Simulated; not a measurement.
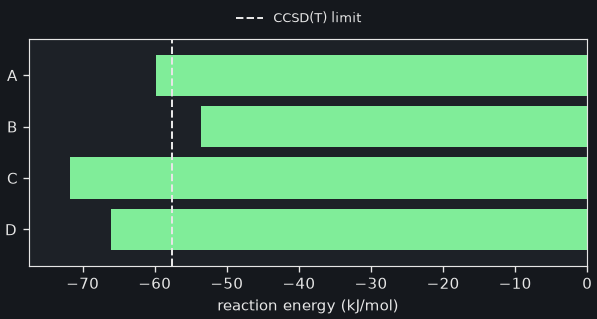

Electronic reaction energy of C₃H₈AlCl (C[CH](C)[AlH][Cl]) + ZnNH₃ ([NH2][ZnH]) → ZnAlNH₃Cl ([NH2][Zn][AlH][Cl]) + C₃H₈ (CCC) (SMILES in brackets) at several levels (functionals in def2-TZVPP unless a basis is named), isolated molecules at PBE0-D4 triple-zeta geometries, minima by their frequencies, no zero-point or thermal terms. The line is frozen-core CCSD(T) at the basis limit (MP2 extrapolated from triple and quadruple zeta, plus CCSD(T) less MP2 in a smaller set). Choice of cores on heavy atoms: Zn/Cu 3s3p. No dispersion term is added to PBE.

Question: The letters stand for B97M-V, BHLYP-D4, HF/def2-QZVPP and PBE. Which is which?

Answer: A: BHLYP-D4 (−59.8 kJ/mol); B: B97M-V (−53.6 kJ/mol); C: HF/def2-QZVPP (−71.8 kJ/mol); D: PBE (−66.1 kJ/mol).

Note: no scalar relativity up to krypton; one conformer of each flexible molecule.
